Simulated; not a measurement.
**Single-point calculation, with input and output: Pb₃₂S₃₃ (charge −1) (part 1 of 2)**

The run: single-point calculation of Pb₃₂S₃₃ (defect cell, 65 atoms in the cell, total charge −1). Method and program: DFT, r2SCAN, PAW, plane waves.

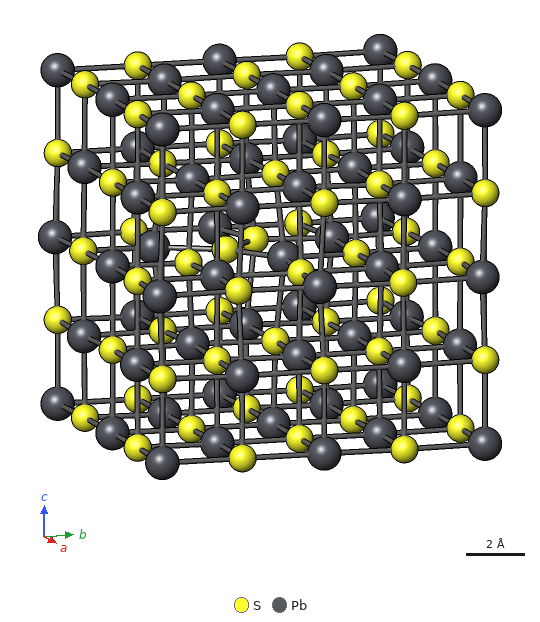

The structure (ball-and-stick view of the cell of the calculation, seen slightly off an axis). An atom can appear more than once, as a periodic image.

Summary

```csv
quantity,value
outcome,converged
electrons treated,647
free energy,−411389.4628 eV
Fermi energy,9.975 eV
net moment of the cell,0.59 μB
largest force (length of the vector),0.260 eV/Å
hardware,"1 × NVIDIA H100 80GB HBM3, 4 threads of AMD EPYC, 45 GiB of memory available, shared host"
wall time,16 s (CPU time 36 s)
peak memory,3.8 GiB
```

Warnings of the run: the state was not tested for a lower one. The cell is charged and computed with a neutralising background, so its energy and pressure depend on the cell and aren't those of a real crystal. Spin–orbit coupling is left out, which matters for Pb. The k-point mesh is coarse for a cell of this size, so the results may not be converged.

Input
```yaml
crystal:
  lattice:
    - [11.800000, 0.000000, 0.000000]
    - [0.000000, 11.800000, 0.000000]
    - [0.000000, 0.000000, 11.800000]
  atoms:
    - { symbol: S, position: [0.250713, 0.999971, 0.003006] }
    - { symbol: S, position: [0.252117, 0.994228, 0.503814] }
    - { symbol: S, position: [0.253331, 0.500400, 0.002691] }
    - { symbol: S, position: [0.225265, 0.534449, 0.503085], spin: 0.077 }
    - { symbol: S, position: [0.750926, 0.001268, 0.002183] }
    - { symbol: S, position: [0.751790, 0.000805, 0.502194] }
    - { symbol: S, position: [0.753802, 0.501442, 0.001163] }
    - { symbol: S, position: [0.765980, 0.501911, 0.500566] }
    - { symbol: S, position: [0.996322, 0.246107, 0.999771] }
    - { symbol: S, position: [0.983178, 0.238189, 0.500536] }
    - { symbol: S, position: [0.001070, 0.746465, 0.998828] }
    - { symbol: S, position: [0.003040, 0.741811, 0.498813] }
    - { symbol: S, position: [0.496801, 0.249851, 0.998502] }
    - { symbol: S, position: [0.501133, 0.239329, 0.498415], spin: 0.077 }
    - { symbol: S, position: [0.501473, 0.750148, 0.998057] }
    - { symbol: S, position: [0.504425, 0.757855, 0.497336] }
    - { symbol: S, position: [0.000491, 0.996953, 0.252203] }
    - { symbol: S, position: [0.000314, 0.997215, 0.752441] }
    - { symbol: S, position: [0.005568, 0.496606, 0.250420] }
    - { symbol: S, position: [0.005411, 0.497101, 0.752779] }
    - { symbol: S, position: [0.500488, 0.005208, 0.250887] }
    - { symbol: S, position: [0.500250, 0.005719, 0.752168] }
    - { symbol: S, position: [0.507652, 0.506895, 0.250084], spin: 0.077 }
    - { symbol: S, position: [0.507395, 0.507371, 0.751182], spin: 0.077 }
    - { symbol: S, position: [0.242253, 0.243269, 0.248820], spin: 0.077 }
    - { symbol: S, position: [0.242005, 0.243328, 0.750219], spin: 0.077 }
    - { symbol: S, position: [0.252690, 0.745687, 0.248154] }
    - { symbol: S, position: [0.253465, 0.745945, 0.750537] }
    - { symbol: S, position: [0.743710, 0.248858, 0.248499] }
    - { symbol: S, position: [0.743420, 0.249291, 0.749544] }
    - { symbol: S, position: [0.752476, 0.748859, 0.248456] }
    - { symbol: S, position: [0.753131, 0.749190, 0.748662] }
    - { symbol: S, position: [0.347254, 0.404719, 0.501516], spin: 0.077 }
    - { symbol: Pb, position: [0.999511, 0.996753, 0.000701] }
    - { symbol: Pb, position: [0.995545, 0.989914, 0.500148] }
    - { symbol: Pb, position: [0.003596, 0.497309, 0.000776] }
    - { symbol: Pb, position: [0.995081, 0.485961, 0.499776] }
    - { symbol: Pb, position: [0.501026, 0.004063, 0.001052] }
    - { symbol: Pb, position: [0.500959, 0.004170, 0.501409] }
    - { symbol: Pb, position: [0.503881, 0.501826, 0.000808] }
    - { symbol: Pb, position: [0.534825, 0.525899, 0.503158], spin: 0.077 }
    - { symbol: Pb, position: [0.246873, 0.247929, 0.999243] }
    - { symbol: Pb, position: [0.219381, 0.221275, 0.496293], spin: 0.077 }
    - { symbol: Pb, position: [0.251824, 0.748249, 0.999886] }
    - { symbol: Pb, position: [0.259607, 0.762558, 0.499678] }
    - { symbol: Pb, position: [0.744427, 0.249981, 0.999171] }
    - { symbol: Pb, position: [0.741171, 0.250921, 0.499154] }
    - { symbol: Pb, position: [0.752462, 0.751169, 0.999800] }
    - { symbol: Pb, position: [0.758900, 0.754262, 0.500192] }
    - { symbol: Pb, position: [0.249561, 0.997223, 0.247671] }
    - { symbol: Pb, position: [0.249842, 0.998684, 0.755233] }
    - { symbol: Pb, position: [0.254868, 0.497639, 0.253648], spin: 0.077 }
    - { symbol: Pb, position: [0.253924, 0.498224, 0.750508], spin: 0.077 }
    - { symbol: Pb, position: [0.748605, 0.000457, 0.250236] }
    - { symbol: Pb, position: [0.749318, 0.001851, 0.752231] }
    - { symbol: Pb, position: [0.753509, 0.499887, 0.247790] }
    - { symbol: Pb, position: [0.754486, 0.500952, 0.754801] }
    - { symbol: Pb, position: [0.994185, 0.245252, 0.246018] }
    - { symbol: Pb, position: [0.995186, 0.245918, 0.751812] }
    - { symbol: Pb, position: [0.003530, 0.744731, 0.249420] }
    - { symbol: Pb, position: [0.004342, 0.745421, 0.749111] }
    - { symbol: Pb, position: [0.494319, 0.253661, 0.253277], spin: 0.077 }
    - { symbol: Pb, position: [0.493228, 0.253988, 0.744372], spin: 0.077 }
    - { symbol: Pb, position: [0.503134, 0.752652, 0.246603] }
    - { symbol: Pb, position: [0.503764, 0.753843, 0.752236] }
  symmetry: { detect: false }
kpoints:
  mp_grid: { grid: [1, 1, 1], shift: [0.25, 0.25, 0.25] }
hamiltonian:
  xc: r2scan
total_charge: -1
magnetization:
  spin_polarized: true
scf:
  occupations: { method: fermi_dirac, width: 0.01 }
output:
  forces: true
  eigenvalues: true
  populations: true
  charged_corrections: { epsilon: 170 }
  eigenstates: { kpoints: [[0.25, 0.25, 0.25]], e_range: [-6.0, 6.0], localisation: true }
```

Command:
```bash
dft run in.yaml --threads 4 --pin off --max-ram 42750MiB --runs-dir r --events-out ev --progress --plain --backend cuda --devices 0, --max-vram 37GiB
```

The program's output
```
Pseudopotentials: kind: paw
Functional definition: r2SCAN
  parameter k0 = 0.174
  parameter k1 = 0.065
  parameter a1 = 4.9479
  exchange = r2scan_x(k0 = k0, k1 = k1, a1 = a1)
  correlation = r2scan_c
Crystal: 65 atoms, lattice volume = 1643.032 Å³
Basis set: ecut = 500 eV, 41851 PW (Γ), exchange–correlation on 360×360×360 points (64 copies of the dense FFT grid, shifted against one another)
Bands: 390, of which v1, the nominal top of the filled ones, is band 324 counted from 1 (323 counted from 0)
Symmetry: 1 space group operations
k-points: 1
Non-local potential: S, projectors of the file, l = 0: 2, l = 1: 2, l = 2: 2
Non-local potential: Pb, projectors of the file, l = 0: 2, l = 1: 2, l = 2: 2, l = 3: 2
PAW form: soft (Blöchl's): semilocal exchange-correlation on the pseudo side does not see the compensation charge
PAW frozen core: S, regenerated for the run's functional (the file was generated under x = pbe(κ = 0.804, μ = 0.2195149727645171), c = pbe(β = 0.06672455060314922))
PAW frozen core: Pb, regenerated for the run's functional (the file was generated under x = pbe(κ = 0.804, μ = 0.2195149727645171), c = pbe(β = 0.06672455060314922))
PAW one-centre angular grid: S, 302 points (default); XC on 160 Gauss nodes
PAW one-centre angular grid: Pb, 590 points (default); XC on 160 Gauss nodes
Initial density: superposition of atomic densities (chi_scale 0.1, normalization cell)
Starting moments: Σ|m| = 1.001 μB on 13 of 65 sites
Initial wavefunctions: pseudopotential atomic-orbital guess
Functional: x = r2scan, c = r2scan; τ floored in thin density (d = 2e-4 eV/Å³)
SCF iter   1: F=—  HF=-411401.297690 eV  |F-HF|=—  |Δ(HF+E_count)|=         —  Δρ=1.87e-2 (↑1.84e-2 ↓1.87e-2)  dr2=4.95e1  dr2_τ=3.07e-1  dr2_m=2.12e-2  M=0.223 μB ∫|m|=0.257 μB  β_m=0.30  ethr=3.10e-3  ⟨swp⟩=6.5  Hψ=3007  notcnv=0  defer=50
preconditioner: auto → Kerker (q_TF=auto, 2.336 Å⁻¹)  [metal: Δε(μ)=0.009 eV  Ē_g=14.501 eV  σ=0.010 eV  W_gap=0.22  n_scr=364 (ndim 8)  ℏωp=23.3 eV  f_vac=0.000  D(μ)=47.52/eV (n_scr^D=340)]
spin=Collinear: Kerker preconditioning applied to the charge; magnetization (m = ρ↑ − ρ↓) channel mixes plain (no charge-response kernel on spin).
SCF iter   2: F=—  HF=-411394.965156 eV  |F-HF|=—  |Δ(HF+E_count)|=    6.33e0  Δρ=1.35e-2 (↑1.33e-2 ↓1.35e-2)  dr2=2.59e1  dr2_τ=2.70e-2  dr2_m=1.07e-2  M=0.225 μB ∫|m|=0.250 μB  β_m=0.30  ethr=3.10e-3  ⟨swp⟩=2.0  Hψ=912  notcnv=0  defer=118  κ⁻¹=1.0e0(r=1)
SCF iter   3: F=—  HF=-411389.038958 eV  |F-HF|=—  |Δ(HF+E_count)|=    5.93e0  Δρ=4.61e-3 (↑4.61e-3 ↓4.58e-3)  dr2=1.20e0  dr2_τ=9.40e-2  dr2_m=5.44e-3  M=0.219 μB ∫|m|=0.243 μB  β_m=0.30  ethr=3.10e-3  ⟨swp⟩=5.0  Hψ=1005  notcnv=0  defer=118  κ⁻¹=1.7e-3(r=2)
SCF iter   4: F=—  HF=-411389.383484 eV  |F-HF|=—  |Δ(HF+E_count)|=   3.45e-1  Δρ=2.19e-3 (↑2.19e-3 ↓2.15e-3)  dr2=2.48e-1  dr2_τ=2.64e-3  dr2_m=2.80e-3  M=0.212 μB ∫|m|=0.235 μB  β_m=0.30  ethr=1.85e-4  ⟨swp⟩=3.5  Hψ=1524  notcnv=0  defer=120  κ⁻¹=1.5e-4(r=3)
SCF iter   5: F=—  HF=-411389.486829 eV  |F-HF|=—  |Δ(HF+E_count)|=   1.03e-1  Δρ=9.03e-4 (↑8.23e-4 ↓9.03e-4)  dr2=3.30e-2  dr2_τ=2.71e-3  dr2_m=1.44e-3  M=0.208 μB ∫|m|=0.229 μB  β_m=0.30  ethr=3.83e-5  ⟨swp⟩=3.0  Hψ=1010  notcnv=0  defer=120  κ⁻¹=6.0e-5(r=4)
SCF iter   6: F=—  HF=-411389.464050 eV  |F-HF|=—  |Δ(HF+E_count)|=   2.28e-2  Δρ=3.85e-4 (↑3.70e-4 ↓3.85e-4)  dr2=7.92e-3  dr2_τ=7.44e-5  dr2_m=7.52e-4  M=0.210 μB ∫|m|=0.230 μB  β_m=0.30  ethr=5.10e-6  ⟨swp⟩=2.0  Hψ=996  notcnv=0  defer=120  κ⁻¹=2.0e-5(r=5)
SCF iter   7: F=—  HF=-411389.465853 eV  |F-HF|=—  |Δ(HF+E_count)|=   1.80e-3  Δρ=2.47e-4 (↑2.39e-4 ↓2.47e-4)  dr2=3.25e-3  dr2_τ=2.34e-5  dr2_m=3.95e-4  M=0.213 μB ∫|m|=0.231 μB  β_m=1.02  ethr=1.22e-6  ⟨swp⟩=3.0  Hψ=1332  notcnv=0  defer=120
Mixer restart at iter 7: flushing history
spin-set hold released at iteration 7 (site moments contracting): the magnetisation degrees of freedom join the quasi-Newton model from the next iteration; the mixer history was flushed
SCF iter   8: F=—  HF=-411389.461975 eV  |F-HF|=—  |Δ(HF+E_count)|=   3.88e-3  Δρ=1.44e-4 (↑1.33e-4 ↓1.44e-4)  dr2=2.20e-3  dr2_τ=1.02e-5  dr2_m=9.56e-6  M=0.227 μB ∫|m|=0.245 μB  β_m=0.32  ethr=5.02e-7  ⟨swp⟩=1.5  Hψ=759  notcnv=0  defer=120  κ⁻¹=1.0e0(r=1)
SCF iter   9: F=—  HF=-411389.462634 eV  |F-HF|=—  |Δ(HF+E_count)|=   6.59e-4  Δρ=1.24e-4 (↑1.24e-4 ↓1.21e-4)  dr2=1.04e-3  dr2_τ=2.84e-6  dr2_m=1.49e-4  M=0.249 μB ∫|m|=0.274 μB  β_m=1.20  ethr=3.40e-7  ⟨swp⟩=1.5  Hψ=792  notcnv=0  defer=120  κ⁻¹=4.7e-2(r=2)
SCF iter  10: F=—  HF=-411389.461317 eV  |F-HF|=—  |Δ(HF+E_count)|=   1.32e-3  Δρ=3.06e-5 (↑2.90e-5 ↓3.06e-5)  dr2=2.87e-4  dr2_τ=4.04e-7  dr2_m=2.43e-6  M=0.312 μB ∫|m|=0.337 μB  β_m=1.20  ethr=1.61e-7  ⟨swp⟩=2.0  Hψ=956  notcnv=0  defer=120  κ⁻¹=6.9e-3(r=3)
SCF iter  11: F=—  HF=-411389.461358 eV  |F-HF|=—  |Δ(HF+E_count)|=   4.13e-5  Δρ=3.27e-5 (↑3.22e-5 ↓3.27e-5)  dr2=2.03e-4  dr2_τ=4.41e-7  dr2_m=2.62e-6  M=0.356 μB ∫|m|=0.385 μB  β_m=1.20  ethr=4.43e-8  ⟨swp⟩=2.0  Hψ=750  notcnv=0  defer=120  κ⁻¹=5.2e-3(r=4)
SCF iter  12: F=—  HF=-411389.461430 eV  |F-HF|=—  |Δ(HF+E_count)|=   7.17e-5  Δρ=1.24e-5 (↑1.23e-5 ↓1.24e-5)  dr2=2.04e-5  dr2_τ=1.49e-7  dr2_m=7.26e-7  M=0.556 μB ∫|m|=0.608 μB  β_m=1.20  ethr=3.14e-8  ⟨swp⟩=2.0  Hψ=1308  notcnv=0  defer=120  κ⁻¹=5.9e-4(r=5)
SCF iter  13: F=—  HF=-411389.462771 eV  |F-HF|=—  |Δ(HF+E_count)|=   1.34e-3  Δρ=8.97e-6 (↑8.97e-6 ↓8.70e-6)  dr2=1.22e-5  dr2_τ=4.27e-8  dr2_m=7.23e-8  M=0.579 μB ∫|m|=0.636 μB  β_m=1.20  ethr=3.15e-9  ⟨swp⟩=2.0  Hψ=1108  notcnv=0  defer=120  κ⁻¹=5.0e-4(r=6)
SCF iter  14: F=—  HF=-411389.462773 eV  |F-HF|=—  |Δ(HF+E_count)|=   2.46e-6  Δρ=5.40e-6 (↑5.40e-6 ↓5.26e-6)  dr2=5.38e-6  dr2_τ=1.81e-8  dr2_m=8.19e-8  M=0.593 μB ∫|m|=0.652 μB  β_m=1.20  ethr=1.88e-9  ⟨swp⟩=2.5  Hψ=1146  notcnv=0  defer=120  κ⁻¹=4.1e-4(r=7)
SCF iter  15: F=—  HF=-411389.462773 eV  |F-HF|=—  |Δ(HF+E_count)|=   1.22e-7  Δρ=3.48e-6 (↑3.24e-6 ↓3.48e-6)  dr2=2.20e-6  dr2_τ=6.26e-9  dr2_m=2.70e-8  M=0.599 μB ∫|m|=0.659 μB  β_m=1.20  ethr=8.31e-10  ⟨swp⟩=2.0  Hψ=987  notcnv=0  defer=120  κ⁻¹=1.6e-4(r=8)
SCF iter  16: F=—  HF=-411389.462773 eV  |F-HF|=—  |Δ(HF+E_count)|=   8.53e-7  Δρ=2.52e-6 (↑2.52e-6 ↓2.45e-6)  dr2=5.14e-7  dr2_τ=6.30e-9  dr2_m=3.43e-8  M=0.598 μB ∫|m|=0.658 μB  β_m=1.20  ethr=3.40e-10  ⟨swp⟩=2.0  Hψ=956  notcnv=0  defer=120  κ⁻¹=1.1e-4(r=8)
SCF iter  17: F=—  HF=-411389.462773 eV  |F-HF|=—  |Δ(HF+E_count)|=   2.43e-7  Δρ=2.05e-6 (↑2.05e-6 ↓1.76e-6)  dr2=1.93e-7  dr2_τ=2.48e-9  dr2_m=7.34e-9  M=0.597 μB ∫|m|=0.656 μB  β_m=1.20  ethr=7.94e-11  ⟨swp⟩=2.0  Hψ=988  notcnv=0  defer=120  κ⁻¹=8.4e-5(r=8)
SCF iter  18: F=—  HF=-411389.462773 eV  |F-HF|=—  |Δ(HF+E_count)|=   2.38e-7  Δρ=1.48e-6 (↑1.48e-6 ↓1.37e-6)  dr2=1.12e-7  dr2_τ=1.11e-9  dr2_m=3.93e-9  M=0.595 μB ∫|m|=0.654 μB  β_m=1.20  ethr=1.55e-11  ⟨swp⟩=14.0  Hψ=4494  notcnv=0  κ⁻¹=7.3e-5(r=8)
SCF iter  19: F=—  HF=-411389.462773 eV  |F-HF|=—  |Δ(HF+E_count)|=   4.52e-8  Δρ=4.58e-7 (↑4.56e-7 ↓4.58e-7)  dr2=1.41e-8  dr2_τ=1.53e-10  dr2_m=1.16e-9  M=0.591 μB ∫|m|=0.650 μB  β_m=1.20  ethr=1.55e-11  ⟨swp⟩=4.0  Hψ=2310  notcnv=0  κ⁻¹=2.2e-5(r=8)
SCF iter  20: F=-411389.462773 eV  HF=-411389.462773 eV  |F-HF|=2.07e-8  |Δ(HF+E_count)|=   2.65e-8  Δρ=3.76e-7 (↑3.76e-7 ↓3.52e-7)  dr2=8.21e-9  dr2_τ=1.20e-10  dr2_m=2.63e-10  M=0.591 μB ∫|m|=0.649 μB  ethr=2.18e-12  ⟨swp⟩=3.0  Hψ=1693  notcnv=0
SCF 1 converged in 20 iterations: F = -411389.462773 eV  dr2 = 8.21e-9
  greatest PAW one-centre occupation: 0.981 electrons in one spin orbital (limit 2), on the Pb atom at site 46 (counted from 0), in its partial waves of l = 2
```

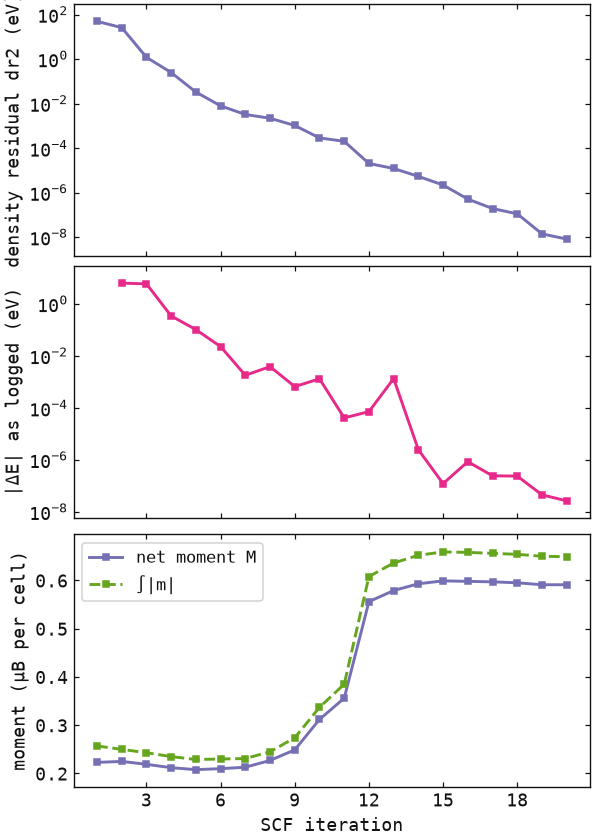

Convergence of the self-consistent field: density residual dr2, size of the energy change and magnetic moment against the SCF iteration. The residual falls at every step. The net moment goes from 0.2 to 0.6 μB per cell.

```
this state was not tested for a lower state beside it, because the mixer in use, unlike msr1, does not test its closes by its own steps (another_mixer; see scf.mixing.algorithm and scf.lower_state_search)
NSCF: frozen V_eff on 1 k-points
SCF converged after 20 iterations
Magnetization: 0.5906 μB (323.7953 up, 323.2047 down)
Absolute magnetization: 0.6565 μB (∫|ρ↑−ρ↓|, with the PAW one-centre terms)
Spin contamination: 0.0002 ħ² per cell (⟨S²⟩ above its minimum at these occupations)
Per-site moments (μB) at R_I (Å): [(0.003045729523011984, 1.190995202179421), (0.0013894609935809208, 1.1171792787792023), (0.0030443161559625185, 1.2065045638961103), (0.0008587677313911392, 0.8668203130092136), (0.0034016822604228465, 1.2074572836894868), (0.0028050219970769297, 1.1877029152346399), (0.0035797216964748835, 1.1991740287039425), (0.0022713024675422187, 1.1178549934257018), (0.0026
Free energy (F): -411389.462773 eV
Harris-Foulkes:  -411389.462773 eV  (|F-HF|=2.07e-8)
Internal energy: -411389.452636 eV  (E = F + TS)
E sigma→0 (E₀):  -411389.457705 eV
Entropy (-TS):   -0.010137 eV (-0.156 meV/atom)
Fermi energy:    9.975056 eV
```
